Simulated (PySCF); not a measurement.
System: C$_{3}$H$_{9}$Si (doublet).

```csv
atom,x (Å),y (Å),z (Å)
C,-1.4185,1.0723,-0.1187
Si,0.0684,-0.0070,-0.5529
C,1.6411,0.7007,0.2154
C,-0.2119,-1.7797,0.0333
H,-1.2737,2.1082,-0.4619
H,-1.5696,1.0961,0.9751
H,-2.3417,0.6880,-0.5788
H,1.8267,1.7304,-0.1267
H,2.5212,0.0929,-0.0449
H,1.5565,0.7194,1.3165
H,0.6317,-2.4315,-0.2410
H,-1.1269,-2.2053,-0.4066
H,-0.3191,-1.8089,1.1322
```

Geometry: PBE0-D3(BJ)/def2-SVP.

Computed with PySCF 2.14.0, density-fitted response routines, DFT single point, gas phase, functional PBE0.

Q: What will maps of the electron density, electron localisation function and spin density show?

A: C–Si (1.89 Å): ρ is about 0.93 e/Å³ halfway; the ELF peaks at about 0.95 between the atoms: a shared electron pair.
C–H (1.10 Å): the density is about 1.9 e/Å³ at the midpoint; the ELF climbs to about 1 towards the hydrogen, as it does in any bond to H: a covalent bond by its length.
The unpaired spin (1 electron) lies mostly on Si2 (about 0.8), in electrons by Hirshfeld's partition.

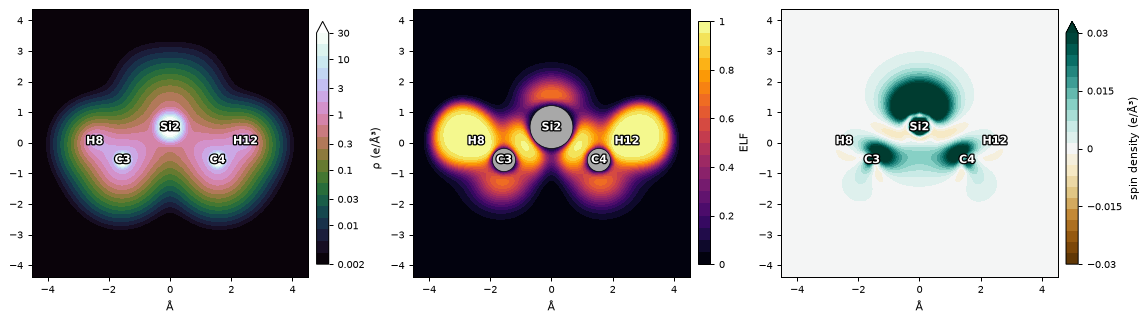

Computed electron density, electron localisation function and spin density on the plane of atoms C3, Si2 and C4, in this order. Grey discs cover the atomic cores in the ELF map. 

The PySCF run behind this (13 atoms in its input) took 15 s of wall time on one thread of Arm Neoverse V1, with a peak memory of 0.67 GiB. The host was shared, so the time is rough.
